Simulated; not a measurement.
**CH4BF: interaction energy of a dimer with the counterpoise correction, by script**

A script is to give the interaction energy of a dimer with the counterpoise correction; the system is CH4BF. SMILES: BCF.

Program: an electronic-structure code through its Python package. Level of theory: PBE/def2-SVPD. These are calculated values, not measurements.

## 1. The system

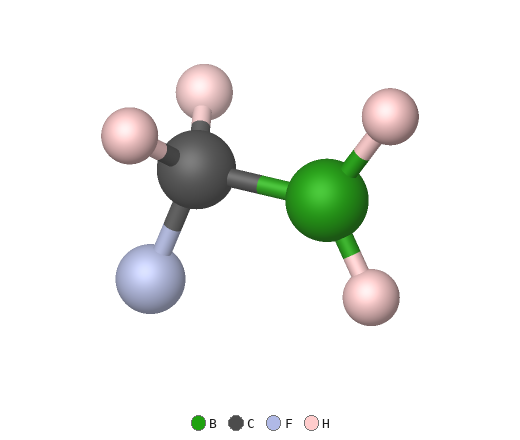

The structure that the script starts from, seen from a chosen angle (boron green, carbon dark grey, fluorine light blue, hydrogen pink).

The script holds or builds the structure itself.

## 2. The code

The input, dimer_ch4bf.py:

```python
'''Binding of a CH4BF dimer at a trial geometry.'''

import dft as az

FIRST = [
    ('B', (-0.7017, 0.0983, -0.5046)),
    ('C', (0.5424, -0.0447, 0.3784)),
    ('F', (0.5606, -1.331, 0.8568)),
    ('H', (-1.4265, -0.7449, -0.6792)),
    ('H', (-0.9664, 1.178, -1.046)),
    ('H', (0.5148, 0.6899, 1.2248)),
    ('H', (1.4765, 0.1544, -0.2305)),
]
SECOND = [
    ('B', (4.7396, -1.9504, 3.2416)),
    ('C', (3.7611, -2.7101, 2.3397)),
    ('F', (3.0621, -1.7775, 1.615)),
    ('H', (4.8117, -0.8272, 3.2543)),
    ('H', (5.4809, -2.5624, 4.0193)),
    ('H', (3.0624, -3.3375, 2.9521)),
    ('H', (4.3295, -3.3963, 1.6404)),
]

def energy(atoms, ghosts=()):
    molecule = az.Crystal.molecule()
    for symbol, xyz in atoms:
        molecule = molecule.atom(symbol, xyz)
    calc = (
        molecule.calculation()
        .basis(gaussian='def2-SVPD')
        .functional('pbe')
    )
    deck = calc.input()
    if ghosts:
        deck = deck.set(az.key.basis.gaussian.ghost_atoms, [{'symbol': s, 'position_ang': list(xyz)} for s, xyz in ghosts])
    return az.Session.from_dict(deck).plan().execute().report['free_energy_ev']

# ghost atoms carry the functions of the partner
both = energy(FIRST + SECOND)
alone = energy(FIRST) + energy(SECOND)
ghosted = energy(FIRST, SECOND) + energy(SECOND, FIRST)
print(f'dimer {both:.6f} eV')
print(f'interaction, uncorrected   {(both - alone):8.3f} eV')
print(f'interaction, counterpoise  {(both - ghosted):8.3f} eV')
print(f'basis-set superposition    {(alone - ghosted):8.3f} eV')
```

## 3. The input behind the calls

The package turns the script's settings into the engine's input (first run):

```yaml
crystal:
  periodic: [false, false, false]
  atoms:
    - { symbol: B, position_ang: [-0.7017, 0.0983, -0.5046] }
    - { symbol: C, position_ang: [0.5424, -0.0447, 0.3784] }
    - { symbol: F, position_ang: [0.5606, -1.331, 0.8568] }
    - { symbol: H, position_ang: [-1.4265, -0.7449, -0.6792] }
    - { symbol: H, position_ang: [-0.9664, 1.178, -1.046] }
    - { symbol: H, position_ang: [0.5148, 0.6899, 1.2248] }
    - { symbol: H, position_ang: [1.4765, 0.1544, -0.2305] }
    - { symbol: B, position_ang: [4.7396, -1.9504, 3.2416] }
    - { symbol: C, position_ang: [3.7611, -2.7101, 2.3397] }
    - { symbol: F, position_ang: [3.0621, -1.7775, 1.615] }
    - { symbol: H, position_ang: [4.8117, -0.8272, 3.2543] }
    - { symbol: H, position_ang: [5.4809, -2.5624, 4.0193] }
    - { symbol: H, position_ang: [3.0624, -3.3375, 2.9521] }
    - { symbol: H, position_ang: [4.3295, -3.3963, 1.6404] }
basis:
  gaussian:
    orbitals: def2-SVPD
hamiltonian:
  xc: pbe
```

## 4. The run

Started as:

```console
$ python dimer_ch4bf.py
```

What it wrote:

```text
dimer -8971.161978 eV
interaction, uncorrected      0.033 eV
interaction, counterpoise     0.054 eV
basis-set superposition       0.021 eV
```

It took 18 s on 1 thread of Arm Neoverse V1, shared host; peak memory 0.28 GiB.

## 5. What changed from run to run

The engine's inputs for some of the other runs:

Run 3, against run 1:

```diff
@@ -4,7 +3,0 @@
-    - { symbol: B, position_ang: [-0.7017, 0.0983, -0.5046] }
-    - { symbol: C, position_ang: [0.5424, -0.0447, 0.3784] }
-    - { symbol: F, position_ang: [0.5606, -1.331, 0.8568] }
-    - { symbol: H, position_ang: [-1.4265, -0.7449, -0.6792] }
-    - { symbol: H, position_ang: [-0.9664, 1.178, -1.046] }
-    - { symbol: H, position_ang: [0.5148, 0.6899, 1.2248] }
-    - { symbol: H, position_ang: [1.4765, 0.1544, -0.2305] }
```

Run 4, against run 1:

```diff
@@ -11,7 +10,0 @@
-    - { symbol: B, position_ang: [4.7396, -1.9504, 3.2416] }
-    - { symbol: C, position_ang: [3.7611, -2.7101, 2.3397] }
-    - { symbol: F, position_ang: [3.0621, -1.7775, 1.615] }
-    - { symbol: H, position_ang: [4.8117, -0.8272, 3.2543] }
-    - { symbol: H, position_ang: [5.4809, -2.5624, 4.0193] }
-    - { symbol: H, position_ang: [3.0624, -3.3375, 2.9521] }
-    - { symbol: H, position_ang: [4.3295, -3.3963, 1.6404] }
@@ -20,0 +14,8 @@
+    ghost_atoms:
+      - { symbol: B, position_ang: [4.7396, -1.9504, 3.2416] }
+      - { symbol: C, position_ang: [3.7611, -2.7101, 2.3397] }
+      - { symbol: F, position_ang: [3.0621, -1.7775, 1.615] }
+      - { symbol: H, position_ang: [4.8117, -0.8272, 3.2543] }
+      - { symbol: H, position_ang: [5.4809, -2.5624, 4.0193] }
+      - { symbol: H, position_ang: [3.0624, -3.3375, 2.9521] }
+      - { symbol: H, position_ang: [4.3295, -3.3963, 1.6404] }
```

Run 5, against run 1:

```diff
@@ -4,7 +3,0 @@
-    - { symbol: B, position_ang: [-0.7017, 0.0983, -0.5046] }
-    - { symbol: C, position_ang: [0.5424, -0.0447, 0.3784] }
-    - { symbol: F, position_ang: [0.5606, -1.331, 0.8568] }
-    - { symbol: H, position_ang: [-1.4265, -0.7449, -0.6792] }
-    - { symbol: H, position_ang: [-0.9664, 1.178, -1.046] }
-    - { symbol: H, position_ang: [0.5148, 0.6899, 1.2248] }
-    - { symbol: H, position_ang: [1.4765, 0.1544, -0.2305] }
@@ -20,0 +14,8 @@
+    ghost_atoms:
+      - { symbol: B, position_ang: [-0.7017, 0.0983, -0.5046] }
+      - { symbol: C, position_ang: [0.5424, -0.0447, 0.3784] }
+      - { symbol: F, position_ang: [0.5606, -1.331, 0.8568] }
+      - { symbol: H, position_ang: [-1.4265, -0.7449, -0.6792] }
+      - { symbol: H, position_ang: [-0.9664, 1.178, -1.046] }
+      - { symbol: H, position_ang: [0.5148, 0.6899, 1.2248] }
+      - { symbol: H, position_ang: [1.4765, 0.1544, -0.2305] }
```

## 6. What each run gave

One row for each of the 5 runs:

| run | system | ghost atoms | energy (eV) | SCF cycles | CPU time (s) |
| --- | --- | --- | --- | --- | --- |
| 1 | C2H8B2F2 | not set | -8971.1620 | 18 | 6.5 |
| 2 | CH4BF | not set | -4485.5976 | 14 | 1.3 |
| 3 | CH4BF | not set | -4485.5977 | 14 | 1.3 |
| 4 | CH4BF | a list of 7 | -4485.6094 | 14 | 4.3 |
| 5 | CH4BF | a list of 7 | -4485.6071 | 14 | 4.7 |

Totals carry meaning only in balanced differences at one level of theory.

## 7. Outcome

```
                        quantity     value
 interaction energy, uncorrected  0.033 eV
interaction energy, counterpoise  0.054 eV
                   runs compared         5
```

What this shows: The pair is unbound at this geometry and level. Uncorrected it is 0.033 eV, with the counterpoise correction 0.054 eV; the difference, 0.021 eV, is the superposition error. In this basis both values are repulsive. Reading the output:
- The dimer is a generated trial pose of unrelaxed monomers, not a minimum, so the figure is no binding energy, and the basis set is small.
- This level lacks the dispersion part of the attraction (electrostatics and induction are there), which can decide the sign where the interaction is weak.
